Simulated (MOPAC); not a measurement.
# C2H8N2Zn (SMILES NC[CH2][Zn][NH2]): PM6-ORG(3 orbitals) (COSMO benzene, active occupied 2, ci CI, root 1)

What is the energy change on altering one bond length of C2H8N2Zn at PM6-ORG(3 orbitals) (COSMO benzene, active occupied 2, ci CI, root 1)? 

The results are computed with MOPAC 23.2.5.

## (1) The system as given

C2H8N2Zn has 13 atoms, charge 0, and is taken as a singlet. As SMILES, `NC[CH2][Zn][NH2]`. The shape comes from a force field and isn't a relaxed structure. This is one conformer, not always the lowest.

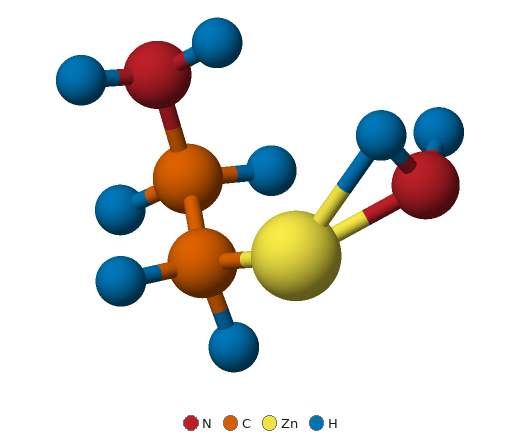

The structure, seen from a chosen angle (nitrogen red, carbon orange, zinc yellow, hydrogen blue).

## (2) The excited states at PM6-ORG(3 orbitals) (COSMO benzene, active occupied 2, ci CI, root 1)

File input.mop:

```
pm6-org 1scf eps=2.27 meci c.i.=(3,2) aux(precision=6) t=10m threads=1
C2H8N2Zn

N     -1.666500     0.180900    -0.251500
C     -0.831900    -0.923900    -0.089000
C      0.279400    -0.589400     0.855600
Zn     1.436500     0.573900     0.623600
N      1.980700     1.134600    -0.947900
H     -1.151200     1.052500    -0.609600
H     -2.085600     0.491600     0.671700
H     -0.366200    -1.191700    -1.080600
H     -1.405300    -1.764900     0.349300
H      1.021500    -1.443700     0.949700
H     -0.094300    -0.376000     1.905500
H      1.480800     1.988500    -0.567000
H      1.422600     0.832800    -1.795000
```

Command:

```
$ mopac input.mop
```

input.out:

```text
MOPAC v23.2.5
PM6-ORG CALCULATION RESULTS
[...]
           Empirical Formula: C2 H8 N2 Zn  =    13 atoms
      MOLECULAR POINT GROUP   :   C1
[...]
     SCF FIELD WAS ACHIEVED
[...]
          FINAL HEAT OF FORMATION =        111.65318 KCAL/MOL =     467.15690 KJ/MOL
          VAN DER WAALS AREA      =        122.25 SQUARE ANGSTROMS
          DIELECTRIC ENERGY       =         -0.42291 EV
          COSMO AREA              =        122.25 SQUARE ANGSTROMS
          COSMO VOLUME            =        109.19 CUBIC ANGSTROMS
          IONIZATION POTENTIAL    =          8.602499 EV          STATE:   1 SINGLET A
          HOMO LUMO ENERGIES (EV) =         -8.602 -0.407
          NO. OF FILLED LEVELS    =         14
          MOLECULAR WEIGHT        =        125.4786         POINT GROUP:  C1
[...]
                             CARTESIAN COORDINATES
   1    N       -1.666500000     0.180900000    -0.251500000
   2    C       -0.831900000    -0.923900000    -0.089000000
   3    C        0.279400000    -0.589400000     0.855600000
   4   Zn        1.436500000     0.573900000     0.623600000
   5    N        1.980700000     1.134600000    -0.947900000
   6    H       -1.151200000     1.052500000    -0.609600000
   7    H       -2.085600000     0.491600000     0.671700000
   8    H       -0.366200000    -1.191700000    -1.080600000
   9    H       -1.405300000    -1.764900000     0.349300000
  10    H        1.021500000    -1.443700000     0.949700000
  11    H       -0.094300000    -0.376000000     1.905500000
  12    H        1.480800000     1.988500000    -0.567000000
  13    H        1.422600000     0.832800000    -1.795000000
[...]
              NET ATOMIC CHARGES AND DIPOLE CONTRIBUTIONS
  ATOM NO.   TYPE          CHARGE      No. of ELECS.   s-Pop       p-Pop
    1          N          -0.433621        5.4336     1.69839     3.73523
    2          C           0.109055        3.8909     0.98880     2.90214
    3          C          -0.501516        4.5015     0.90949     3.59202
    4         Zn           0.459937        1.5401     0.77829     0.76177
    5          N          -0.582453        5.5825     1.72966     3.85280
    6          H           0.155079        0.8449     0.84492
    7          H           0.161785        0.8382     0.83821
    8          H           0.055813        0.9442     0.94419
    9          H           0.055503        0.9445     0.94450
   10          H           0.122242        0.8778     0.87776
   11          H           0.118581        0.8814     0.88142
   12          H           0.121354        0.8786     0.87865
[...]
 DIPOLE           X         Y         Z       TOTAL
 POINT-CHG.    -0.466    -0.241     2.265     2.325
 HYBRID         0.907     1.394     2.179     2.741
 SUM            0.440     1.153     4.444     4.613
[...]
 * JOB ENDED NORMALLY *
[...]
```

Wall time 0.04 s (1 thread of Arm Neoverse N1, shared host).

The roots found:

```tsv
excited state	energy (eV)	label
1	1.782	triplet
2	2.648	singlet
3	3.160	triplet
4	3.271	singlet
5	7.834	singlet
6	7.805	triplet
7	10.944	singlet
8	14.848	singlet
```

## (3) The distorted shape, same level

File run.mop:

```
PM6-ORG MECI C.I.=(3,2) EPS=2.27 1SCF AUX(PRECISION=6) T=10M THREADS=1
excited of C2H8N2Zn
NC[CH2][Zn][NH2]
N     -1.713257     0.207788    -0.151941
C     -0.878657    -0.897012     0.010559
C      0.232643    -0.562512     0.955159
Zn     1.389743     0.600788     0.723159
N      1.933943     1.161488    -0.848341
H     -1.197957     1.079388    -0.510041
H     -2.132357     0.518488     0.771259
H     -0.366200    -1.191700    -1.080600
H     -1.452057    -1.738012     0.448859
H      0.974743    -1.416812     1.049259
H     -0.141057    -0.349112     2.005059
H      1.434043     2.015388    -0.467441
H      1.375843     0.859688    -1.695441
```

Command:

```
$ mopac run.mop
```

run.out, cut to the lines that bear on the results:

```text
MOPAC v23.2.5
PM6-ORG CALCULATION RESULTS
[...]
           Empirical Formula: C2 H8 N2 Zn  =    13 atoms
      MOLECULAR POINT GROUP   :   C1
[...]
     SCF FIELD WAS ACHIEVED
[...]
          FINAL HEAT OF FORMATION =        115.43124 KCAL/MOL =     482.96431 KJ/MOL
          VAN DER WAALS AREA      =        122.49 SQUARE ANGSTROMS
          DIELECTRIC ENERGY       =         -0.42146 EV
          COSMO AREA              =        122.49 SQUARE ANGSTROMS
          COSMO VOLUME            =        109.66 CUBIC ANGSTROMS
          IONIZATION POTENTIAL    =          8.599393 EV          STATE:   1 SINGLET A
          HOMO LUMO ENERGIES (EV) =         -8.599 -0.402
          NO. OF FILLED LEVELS    =         14
          MOLECULAR WEIGHT        =        125.4786         POINT GROUP:  C1
[...]
                             CARTESIAN COORDINATES
   1    N       -1.713257000     0.207788000    -0.151941000
   2    C       -0.878657000    -0.897012000     0.010559000
   3    C        0.232643000    -0.562512000     0.955159000
   4   Zn        1.389743000     0.600788000     0.723159000
[...]
              NET ATOMIC CHARGES AND DIPOLE CONTRIBUTIONS
  ATOM NO.   TYPE          CHARGE      No. of ELECS.   s-Pop       p-Pop
    1          N          -0.434950        5.4349     1.69808     3.73687
    2          C           0.104018        3.8960     1.00410     2.89188
    3          C          -0.501513        4.5015     0.90968     3.59183
    4         Zn           0.459007        1.5410     0.77885     0.76215
    5          N          -0.582754        5.5828     1.72968     3.85308
    6          H           0.154544        0.8455     0.84546
    7          H           0.162533        0.8375     0.83747
    8          H           0.065249        0.9348     0.93475
    9          H           0.054024        0.9460     0.94598
   10          H           0.121934        0.8781     0.87807
   11          H           0.118469        0.8815     0.88153
   12          H           0.121448        0.8786     0.87855
[...]
 DIPOLE           X         Y         Z       TOTAL
 POINT-CHG.    -0.444    -0.273     2.188     2.249
 HYBRID         0.891     1.412     2.212     2.771
 SUM            0.447     1.139     4.400     4.567
[...]
 * JOB ENDED NORMALLY *
[...]
```

Wall time 0.04 s (1 thread of Arm Neoverse N1, shared host).

The roots found:

```tsv
excited state	energy (eV)	label
1	1.785	triplet
2	2.651	singlet
3	3.143	triplet
4	3.257	singlet
5	7.818	singlet
6	7.789	triplet
7	10.947	singlet
8	14.782	singlet
```

## (4) Summary of results

Level: PM6-ORG(3 orbitals) (COSMO benzene, active occupied 2, ci CI, root 1).

| quantity | value |
| --- | --- |
| first shape: dipole moment | 4.61 D |
| first shape: HOMO energy | -8.60 eV |
| first shape: LUMO energy | -0.41 eV |
| first shape: HOMO–LUMO gap | 8.20 eV |
| first shape: heat of formation | 111.7 kcal/mol |
| first shape: lowest excitation energy within this active space | 1.78 eV |
| distorted shape: dipole moment | 4.57 D |
| distorted shape: HOMO energy | -8.60 eV |
| distorted shape: LUMO energy | -0.40 eV |
| distorted shape: HOMO–LUMO gap | 8.20 eV |
| distorted shape: heat of formation | 115.4 kcal/mol |
| distorted shape: lowest excitation energy within this active space | 1.78 eV |
| energy change with the C2–H8 bond stretched from 1.128 to 1.241 Å | 0.164 eV |

What this shows: With the C2–H8 bond stretched from 1.128 to 1.241 Å the energy rises by 0.16 eV (3.8 kcal/mol). The first shape isn't relaxed at this level, so the change isn't measured from a minimum.
